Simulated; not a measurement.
# One crystal, many levels of theory: HfSeS (1T monolayer (Janus))

Wanted: a ladder of band gaps for HfSeS (1T monolayer (Janus)), from density functionals to G0W0.

Method: density functionals, hybrids and G0W0, plane waves, PAW.

### 1. The starting structure

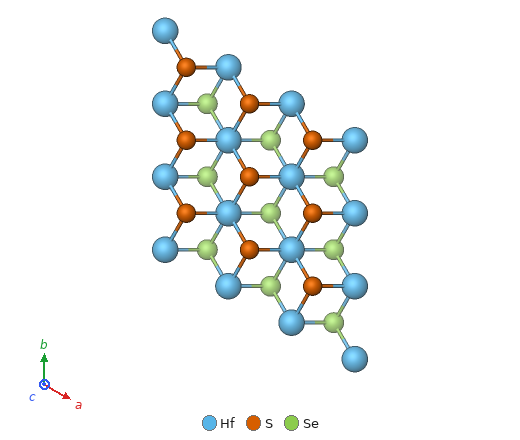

The starting structure, seen from above (hafnium blue, sulfur orange, selenium green). 3×3×1 cells are drawn. Some periodic images of atoms are drawn too.

The cell holds 3 atoms: 1 Hf, 1 S and 1 Se. Cell: a = 3.718 Å, b = 3.718 Å, c = 29.200 Å, α = 90.0°, β = 90.0°, γ = 120.0°. Vacuum lies along c.

The structure was relaxed with PBE. The runs that relaxed it are not among those shown. Spin-orbit coupling is left out unless a step names it. The Coulomb interaction is cut off across the vacuum.

The logs state that the PAW files were generated under PBE.

### 2. PBE on the 6×6×1 mesh

Levels along a band path and on the mesh show where this functional puts the band edges.

This step: DFT, PBE, plane waves, PAW; PAW set soft_1.

input.yaml reads:

```yaml
crystal:
  lattice:
    - [3.7179336026, 0.0, 0.0]
    - [-1.8589668013, 3.2198249494, 0.0]
    - [0.0, 0.0, 29.2]
  atoms:
    - { symbol: Hf, position: [0.0, 0.0, 0.5040334804] }
    - { symbol: S, position: [0.3333333333, 0.6666666667, 0.5515380749] }
    - { symbol: Se, position: [0.6666666667, 0.3333333333, 0.4484619251] }
  periodic: [true, true, false]
kpoints:
  mp_grid: { grid: [6, 6, 1] }
  band_path:
    path:
      - [0, 0, 0]
      - [0.5, 0, 0]
      - [0.3333333333333, 0.3333333333333, 0]
      - [0, 0, 0]
    npoints: 10
hamiltonian:
  xc: pbe
  pseudopotentials: { kind: paw, paw: { folder: soft_1 } }
scf:
  occupations: { method: fermi_dirac, width: 0.02 }
  n_extra_bands: 5
output:
  eigenvalues: true
  write_density: true
  write_potential: true
  elf: true
  volumetric_format: npy
```

Started as:

```
$ dft run input.yaml --threads 4 --pin off --max-ram 17510MiB --backend cpu --events-out ev --progress --plain --runs-dir out
```

Numbers of over 12 decimals in the logs are rounded to 6 here.

Output:

```text
scf.n_extra_bands = 5 over 24 filled bands (N_el = 48.0): the run solves 29 bands
Engine: dft, aarch64-unknown-linux-gnu
Pseudopotentials: kind: paw
Pseudopotential: Hf, paw, valence charge 26, recommended cutoff 420 eV (normal), soft_1/Hf.paw
Pseudopotential: S, paw, valence charge 6, recommended cutoff 420 eV (normal), soft_1/S.paw
Pseudopotential: Se, paw, valence charge 16, recommended cutoff 420 eV (normal), soft_1/Se.paw
Functional definition: PBE
  parameter kappa = 0.804
  parameter beta = 0.066725
  exchange = pbe_x(kappa = kappa, mu = beta*pi^2/3)
  correlation = pbe_c(beta = beta)
Crystal: 3 atoms, lattice volume = 349.556 Å³
Basis set: ecut = 420 eV, 6865 PW (Γ)
Bands: 29, of which v1, the nominal top of the filled ones, is band 24 counted from 1 (23 counted from 0)
Symmetry: 6 space group operations
Space group: P3m1 (ITA 156), of the structure as read, at distance tolerance 7.0e-5 Å
k-points: 7 of 36 (time reversal used)
Non-local potential: Hf, projectors of the file, l = 0: 3, l = 1: 2, l = 2: 2, l = 3: 3
Non-local potential: S, projectors of the file, l = 0: 2, l = 1: 2, l = 2: 1
Non-local potential: Se, projectors of the file, l = 0: 2, l = 1: 2, l = 2: 3, l = 3: 1
PAW form: soft (Blöchl's): semilocal exchange-correlation on the pseudo side does not see the compensation charge
PAW one-centre angular grid: Hf, 590 points (default); XC on 64 Gauss nodes
PAW one-centre angular grid: S, 110 points (default); XC on 64 Gauss nodes
PAW one-centre angular grid: Se, 590 points (default); XC on 64 Gauss nodes
Initial density: superposition of atomic densities (neutral atoms: chi_scale 0, normalization atom)
Initial wavefunctions: pseudopotential atomic-orbital guess
Functional: x = pbe(κ = 0.804, μ = 0.219515), c = pbe(β = 0.066725)
SCF iter   1: F=—  HF=-22098.474157 eV  |F-HF|=—  |Δ(HF+E_count)|=         —  Δρ=2.17e-2  dr2=2.73e0  ethr=3.10e-3  ⟨swp⟩=14.9  Hψ=1398  notcnv=0
preconditioner: auto → Resta (q_TF=auto, 1.960 Å⁻¹)  ε∞=1.8  [insulator: Δε(μ)=1.671 eV  Ē_g=11.815 eV  σ=0.020 eV  W_gap=1.00  n_scr=24 (ndim 8)  ℏωp=10.9 eV  f_vac=0.770  D(μ)=0.00/eV (n_scr^D=0)  ε∞_Penn≈1.8  vacuum switching on, ρ_ref=1.0e-2 e/Å³]
SCF iter   2: F=—  HF=-22097.787589 eV  |F-HF|=—  |Δ(HF+E_count)|=   6.87e-1  Δρ=9.09e-3  dr2=4.51e-1  ethr=3.10e-3  ⟨swp⟩=4.9  Hψ=525  notcnv=0  defer=7
SCF iter   3: F=—  HF=-22097.719273 eV  |F-HF|=—  |Δ(HF+E_count)|=   6.83e-2  Δρ=5.08e-3  dr2=1.27e-1  ethr=9.39e-4  ⟨swp⟩=3.9  Hψ=407  notcnv=0  defer=7
SCF iter   4: F=—  HF=-22097.712256 eV  |F-HF|=—  |Δ(HF+E_count)|=   7.02e-3  Δρ=2.53e-3  dr2=6.72e-2  ethr=2.64e-4  ⟨swp⟩=3.9  Hψ=397  notcnv=0  defer=7
SCF iter   5: F=—  HF=-22097.707559 eV  |F-HF|=—  |Δ(HF+E_count)|=   4.70e-3  Δρ=1.24e-3  dr2=1.31e-2  ethr=1.40e-4  ⟨swp⟩=4.0  Hψ=339  notcnv=0  defer=6
SCF iter   6: F=—  HF=-22097.707651 eV  |F-HF|=—  |Δ(HF+E_count)|=   9.21e-5  Δρ=6.15e-4  dr2=2.53e-3  ethr=2.73e-5  ⟨swp⟩=3.1  Hψ=343  notcnv=0  defer=6
SCF iter   7: F=—  HF=-22097.707750 eV  |F-HF|=—  |Δ(HF+E_count)|=   9.86e-5  Δρ=1.70e-4  dr2=1.24e-4  ethr=5.27e-6  ⟨swp⟩=3.0  Hψ=423  notcnv=0  defer=6
SCF iter   8: F=—  HF=-22097.707669 eV  |F-HF|=—  |Δ(HF+E_count)|=   8.06e-5  Δρ=6.57e-5  dr2=1.50e-5  ethr=2.59e-7  ⟨swp⟩=2.7  Hψ=416  notcnv=0  defer=6
SCF iter   9: F=—  HF=-22097.707628 eV  |F-HF|=—  |Δ(HF+E_count)|=   4.16e-5  Δρ=2.05e-5  dr2=1.07e-6  ethr=3.13e-8  ⟨swp⟩=2.9  Hψ=444  notcnv=0  defer=6
SCF iter  10: F=-22097.707628 eV  HF=-22097.707628 eV  |F-HF|=2.65e-8  |Δ(HF+E_count)|=   3.08e-7  Δρ=4.34e-6  dr2=6.17e-8  ethr=2.08e-10  ⟨swp⟩=13.7  Hψ=1102  notcnv=0
SCF 1 converged in 10 iterations: F = -22097.707628 eV  dr2 = 6.17e-8
[...]
NSCF: frozen V_eff on 31 k-points
WARN: The output density's exchange-correlation potential varies sharply where the density is thin. Do not read a vacuum level from v_tot or v_xc, or from such a field of the output density. On a cell that repeats whose density bears no net charge and no dipole along the vacuum's axis use v_es (v_loc + v_h of the components); under efield.dipole_correction with no amplitude use v_es + v_field, which holds any externa [...]
SCF converged after 10 iterations
Free energy (F): -22097.707628 eV
Harris-Foulkes:  -22097.707628 eV  (|F-HF|=2.65e-8)
Internal energy: -22097.707628 eV  (E = F + TS)
E sigma→0 (E₀):  -22097.707628 eV
Fermi energy:    -5.390553 eV
--- Per-component energies (eV) ---
  E_band       = -1308.352928
  E_kinetic    = 620.225235
  E_local      = -115067.894819  (includes V_loc(G=0)·N_el)
  E_nonlocal   = -259.540898
  E_hartree    = 57040.796711
  E_xc         = -439.739316
  E_vxc        = -426.742842  (∫ρ·V_xc dr)
  E_paw        = -10435.664213  (= ΣΔE_a)
  E_vpaw       = -256.010632  (= ΣTr[D̂ρ^β])
  E_aug_tail   = -0.000294  (compensation charges beyond the density's cutoff)
  E_ewald      = 46444.109967
  E_smearing   = -0.000000  (= −TS)
  E_closure    = 0.000000  (closes the sum)
  Σ components = -22097.707628   (vs F -22097.707628, Δ=0.00e0)
--- Band table (eV; the first three rows and the last of 7) ---
  k-point 0: bands = [... 20 lower, -8.6575, -6.9588, -5.8132, -5.8132, -4.1931, -4.1931, -3.5630, -1.2543, ... 1 higher]
  k-point 1: bands = [... 20 lower, -8.5444, -7.4363, -6.5629, -6.4225, -4.3249, -3.4335, -3.0066, -1.5180, ... 1 higher]
  k-point 2: bands = [... 20 lower, -8.5543, -8.4590, -6.9655, -6.8885, -4.7992, -2.6525, -2.4565, -0.7460, ... 1 higher]
  k-point 6: bands = [... 20 lower, -9.2789, -8.0045, -7.9050, -7.8103, -3.5050, -2.8984, -2.6149, -0.6563, ... 1 higher]
```

Wall time 5 s (4 threads of Arm Neoverse V2, shared host); peak memory 0.64 GiB.

Reading the cycles: dr2 is the Hartree energy of the density residual (eV), the measure of convergence; HF is the Harris–Foulkes estimate of the energy, which meets the free energy F at convergence.

This step gave:

```yaml
filled_bands: 24
gap: 0.8535 eV
valence_top_at: Γ
conduction_bottom_at: M
least_direct_gap: 1.620 eV
cell_height: 29.2 Å
thickness_between_outer_atoms: 3.010 Å
ionisation_potential_top_face: 5.797 eV
electron_affinity_top_face: 4.944 eV
```

Over mesh and path the gap is 0.853 eV, from k = Γ to k = (0.500, 0.000, 0.000). The least direct gap found is 1.620 eV, at k = Γ. The program's warnings for this run: xc potential rough in thin density.

### 3. PBE+SOC on the 9×9×1 mesh

This run has two-component orbitals with spin-orbit coupling.

This step: DFT, PBE with spin-orbit coupling, plane waves, PAW; PAW set soft_1.

Edit input.yaml of step 2 so:

```diff
@@ -11,3 +11,3 @@
 kpoints:
-  mp_grid: { grid: [6, 6, 1] }
+  mp_grid: { grid: [9, 9, 1] }
   band_path:
@@ -21,11 +21,10 @@
   xc: pbe
-  pseudopotentials: { kind: paw, paw: { folder: soft_1 } }
+  pseudopotentials: { kind: paw_fr, paw: { folder: soft_1 } }
 scf:
   occupations: { method: fermi_dirac, width: 0.02 }
-  n_extra_bands: 5
+  n_extra_bands: 10
+magnetization:
+  noncollinear: true
+  spin_orbit: true
 output:
   eigenvalues: true
-  write_density: true
-  write_potential: true
-  elf: true
-  volumetric_format: npy
```

Output:

```text
[...]
non-collinear run that drives no moment, with spin-orbit: no starting moment large enough to seed its density (crystal.atoms[].spin), no starting occupations that ask for one, no magnetisation constraint and no magnetic field, so the semilocal B_xc is pinned to zero
Crystal: 3 atoms, lattice volume = 349.556 Å³
Basis set: ecut = 420 eV, 6865 PW (Γ)
Bands: 58, of which v1, the nominal top of the filled ones, is band 48 counted from 1 (47 counted from 0)
Symmetry: 6 space group operations + 6 with time reversal
[...]
k-points: 12 of 81 (time reversal used)
Projection manifold: j_resolved (fully-relativistic pseudo-atomic orbitals)
[...]
SCF iter   1: F=—  HF=-22117.279796 eV  |F-HF|=—  |Δ(HF+E_count)|=         —  Δρ=2.15e-2  dr2=2.67e0  dr2_m=0.00e0 (ungated)  ethr=3.10e-3  |M|=0.00e0 ∫|m|=0.00e0 μB  |m|>n=0.0e0 m-floor=0.0e0 τ_xc=0.0e0  β_m=0.30  ⟨swp⟩=13.7  Hψ=4559  notcnv=0
[...]
Magnetization: |M| = 0.0000 μB,  M = (+0.0000, +0.0000, +0.0000) μB
Absolute magnetization: 0.0000 μB (∫|m|)
  site 0: m = (+0.0000, +0.0000, +0.0000) μB, |m| = 0.0000 μB  (R = 1.05 Å)
  site 1: m = (+0.0000, +0.0000, +0.0000) μB, |m| = 0.0000 μB  (R = 1.05 Å)
  site 2: m = (+0.0000, +0.0000, +0.0000) μB, |m| = 0.0000 μB  (R = 1.11 Å)
Free energy (F): -22116.537932 eV
[...]
Internal energy: -22116.537932 eV  (E = F + TS)
E sigma→0 (E₀):  -22116.537932 eV
Fermi energy:    -5.323625 eV
[...]
--- Band table (eV; the first three rows and the last of 12) ---
  k-point 0: bands = [... 44 lower, -5.9400, -5.9400, -5.6818, -5.6818, -4.2141, -4.2141, -4.1697, -4.1697, ... 6 higher]
  k-point 1: bands = [... 44 lower, -6.7280, -6.4902, -6.1481, -6.1122, -4.2009, -4.1791, -3.7748, -3.7741, ... 6 higher]
  k-point 2: bands = [... 44 lower, -6.7728, -6.6981, -6.4881, -6.4845, -4.4984, -4.4700, -3.1425, -3.1374, ... 6 higher]
  k-point 11: bands = [... 44 lower, -7.9617, -7.8464, -7.8298, -7.7924, -3.5028, -3.5008, -3.0104, -2.7431, ... 6 higher]
  ° read free of the cell's end (the report's vacuum.weakly_bound_levels)
[key lines of the parts left out:]
SCF converged after 10 iterations
```

It took 42 s on 4 threads; peak memory 1.8 GiB.

This step gave:

| Property | Result |
| --- | --- |
| filled bands | 48 |
| gap | 0.7352 eV |
| valence top at | Γ |
| conduction bottom at | M |
| least direct gap | 1.468 eV |
| cell height | 29.2 Å |
| thickness between outer atoms | 3.010 Å |
| ionisation potential (top face) | 5.674 eV |
| electron affinity (top face) | 4.939 eV |

Over mesh and path the gap is 0.735 eV, from k = Γ to k = (0.500, 0.000, 0.000). The least direct gap found is 1.468 eV, at k = Γ. On the 9×9×1 mesh alone the same run gives 0.748 eV, so that mesh misses an edge of PBE+SOC: 0.748 − 0.735 = +0.013 eV. PBE+SOC against PBE: 0.735 − 0.853 = −0.118 eV. The runs also differ in mesh (6×6×1 and 9×9×1), so how much of this comes from spin-orbit coupling alone is not known.

### 4. HSE06 on the 6×6×1 mesh

HSE06 mixes in a quarter of exact exchange at short range.

This step: DFT, HSE06, plane waves, PAW; PAW set soft_1.

input.yaml, the sections that differ from step 3:

```yaml
kpoints:
  mp_grid: { grid: [6, 6, 1] }
  band_path:
    path: [[0.0, 0.0, 0.0], [0.5, 0.0, 0.0], [0.3333333333, 0.3333333333, 0.0]]
    npoints: 1
hamiltonian:
  xc: hse06
  pseudopotentials: { kind: paw, paw: { folder: soft_1 } }
scf:
  occupations: { method: fixed }
  n_extra_bands: 5
  convergence: { dr2_threshold: 1.0e-10 }
# crystal, output: as in step 3
# magnetization: removed
```

Output:

```text
[...]
davidson cushion auto → on  (no smearing: the cushion is to keep the highest requested band from converging to the state above it; pin scf.eigensolver.cushion to override)
Crystal: 3 atoms, lattice volume = 349.556 Å³
Basis set: ecut = 420 eV, 6865 PW (Γ)
Bands: 29, of which v1, the nominal top of the filled ones, is band 24 counted from 1 (23 counted from 0)
Symmetry: 6 space group operations
[...]
k-points: 7 of 36 (time reversal used)
[...]
k-point 0: bands = [... 20 lower, -9.5681, -7.6357, -6.3903, -6.3903, -3.9081, -3.9081, -3.1941, -0.9756, ... 1 higher]
  k-point 1: bands = [... 20 lower, -9.4541, -8.1215, -7.2176, -7.0166, -4.0706, -3.0990, -2.6275, -1.2084, ... 1 higher]
  k-point 2: bands = [... 20 lower, -9.4040, -9.3681, -7.6704, -7.5739, -4.6010, -2.1980, -2.0075, -0.3770, ... 1 higher]
  k-point 6: bands = [... 20 lower, -10.2116, -8.8469, -8.7532, -8.5931, -3.1367, -2.5058, -2.1772, -0.2755, ... 1 higher]
  the weakly bound empty levels are not read free of the cell's end (exact_exchange)
[key lines of the parts left out:]
Free energy (F): -22100.323764 eV
Fermi energy:    -6.390292 eV
```

It took 68 s on 4 threads; peak memory 5.1 GiB.

This step gave:

```
gap                             : 1.600 eV
valence top at                  : Γ
conduction bottom at            : M
least direct gap                : 2.482 eV
ionisation potential (top face) : 6.346 eV
electron affinity (top face)    : 4.745 eV
exact-exchange fraction         : 0.25
```

Over mesh and listed points the gap is 1.600 eV, from k = Γ to k = (0.500, 0.000, 0.000). The least direct gap found is 2.482 eV, at k = Γ. HSE06 against PBE: 1.600 − 0.853 = +0.747 eV, with the same mesh, files and cutoff, and both edges at the same k points.

### 5. PBE0 on the 6×6×1 mesh

PBE0 mixes in a quarter of exact exchange at all distances.

This step: DFT, PBE0, plane waves, PAW; PAW set soft_1.

Edit input.yaml of step 4 so:

```diff
@@ -16,3 +16,3 @@
 hamiltonian:
-  xc: hse06
+  xc: pbe0
   pseudopotentials: { kind: paw, paw: { folder: soft_1 } }
@@ -21,3 +21,2 @@
   n_extra_bands: 5
-  convergence: { dr2_threshold: 1.0e-10 }
 output:
```

Output:

```text
[...]
Crystal: 3 atoms, lattice volume = 349.556 Å³
Basis set: ecut = 420 eV, 6865 PW (Γ)
Bands: 29, of which v1, the nominal top of the filled ones, is band 24 counted from 1 (23 counted from 0)
Symmetry: 6 space group operations
[...]
k-points: 7 of 36 (time reversal used)
[...]
k-point 0: bands = [... 20 lower, -9.9730, -8.0124, -6.7203, -6.7203, -3.5694, -3.5694, -2.8404, -0.6754, ... 1 higher]
  k-point 1: bands = [... 20 lower, -9.8555, -8.4959, -7.5834, -7.3629, -3.7294, -2.7401, -2.2621, -0.8628, ... 1 higher]
  k-point 2: bands = [... 20 lower, -9.8081, -9.7687, -8.0432, -7.9346, -4.2644, -1.8273, -1.6372, -0.0206, ... 1 higher]
  k-point 6: bands = [... 20 lower, -10.6268, -9.2408, -9.1469, -8.9817, -2.7794, -2.1335, -1.8024, 0.0943, ... 1 higher]
  the weakly bound empty levels are not read free of the cell's end (exact_exchange)
[key lines of the parts left out:]
Free energy (F): -22098.142266 eV
Fermi energy:    -6.720325 eV
```

Elapsed: 73 s, on 4 threads; peak memory 5.1 GiB.

Numbers from this step:

```
gap                             : 2.266 eV
valence top at                  : Γ
conduction bottom at            : M
least direct gap                : 3.151 eV
ionisation potential (top face) : 6.676 eV
electron affinity (top face)    : 4.410 eV
exact-exchange fraction         : 0.25
```

Over mesh and listed points the gap is 2.266 eV, from k = Γ to k = (0.500, 0.000, 0.000). The least direct gap found is 3.151 eV, at k = Γ. PBE0 against HSE06: 2.266 − 1.600 = +0.666 eV, with the same mesh, files and cutoff, and both edges at the same k points.

### 6. G0W0@PBE, 6×6×1 mesh, 677 empty bands, screening to 90 eV, PAW set soft_1 files

G0W0 replaces the xc potential by a self-energy built once from the orbitals of the start. Levels are corrected in the window of bands that the input names, at points of the mesh.

This step: G0W0 on PBE, plane waves, PAW; PAW set soft_1.

Edit input.yaml of step 5 so:

```diff
@@ -12,7 +12,4 @@
   mp_grid: { grid: [6, 6, 1] }
-  band_path:
-    path: [[0.0, 0.0, 0.0], [0.5, 0.0, 0.0], [0.3333333333, 0.3333333333, 0.0]]
-    npoints: 1
 hamiltonian:
-  xc: pbe0
+  xc: pbe
   pseudopotentials: { kind: paw, paw: { folder: soft_1 } }
@@ -20,4 +17,8 @@
   occupations: { method: fixed }
-  n_extra_bands: 5
-output:
-  eigenvalues: true
+  convergence: { dr2_threshold: 1.0e-10 }
+gw:
+  n_empty_bands: 677
+  ecut_chi: 90.0
+  qp_bands: [v2, c2]
+  qp_kpoints: band_edges
+  screening: { model: contour_deformation }
```

Output:

```text
[...]
Crystal: 3 atoms, lattice volume = 349.556 Å³
Basis set: ecut = 420 eV, 6865 PW (Γ)
Bands: 29, of which v1, the nominal top of the filled ones, is band 24 counted from 1 (23 counted from 0)
Symmetry: 6 space group operations
[...]
k-points: 7 of 36 (time reversal used)
[...]
1    26     -3.4335   -11.2579    -4.6346   -16.4395  0.6949    -2.8722    -2.8865  root
[...]
6    23     -7.9051   -17.6013     2.5872   -14.3259  0.6798    -8.6212    -8.5932  root
     6    24     -7.8104   -17.7691     2.3126   -14.8416  0.6729    -8.4519    -8.4252  root
     6    25     -3.5050   -10.1811    -4.9523   -15.6959  0.7032    -2.9252    -2.9426  root
     6    26     -2.8984   -11.0285    -4.9080   -16.4964  0.6862    -2.3204    -2.3385  root
[key lines of the parts left out:]
SCF converged after 14 iterations
Free energy (F): -22097.707628 eV
Fermi energy:    -5.813366 eV
```

Run time: 12 min. Hardware: 4 threads; peak memory 8.4 GiB; 48 min of CPU time.

Numbers from this step:

* bands summed: 701
* plane waves in the screening matrix: 651
* G0W0 gap over the corrected points: 1.892 eV
* k of the valence top: 0, 0, 0
* k of the conduction bottom: 0, -0.5, 0
* starting gap on the mesh: 0.8536 eV
* Z at the valence top: 0.7182
* Z at the conduction bottom: 0.7199
* least direct G0W0 gap over the corrected points: 2.755 eV

Over 6 of 7 irreducible mesh points the G0W0 gap is 1.892 eV, from k = Γ to k = (0.000, -0.500, 0.000). The PBE gap of this run on the mesh is 0.854 eV. The two states that bound the G0W0 gap lie that far apart at the start, so the correction of the gap is 1.892 − 0.854 = +1.038 eV.

(Continued in part 2 of 2.)

[Paths, hosts, dates, memory and timing lines, banners, echoed tables and standing remarks are left out of the program output.]

[Logs are printed without paths, hosts, clocks, repeated set-up lines and the standing remarks that a program may print on its own settings, such as how far it seeks lower states.]

[Runs of the session that timed out or met a known fault of the program may be left out.]

[Cells called generated may have been cut or substituted from an entry of the Crystallography Open Database or the Materials Project.]

[Hosts, paths, dates, database ids (printed as entryN), source tags and the programs' standing remarks are cut or masked in the printed files.]
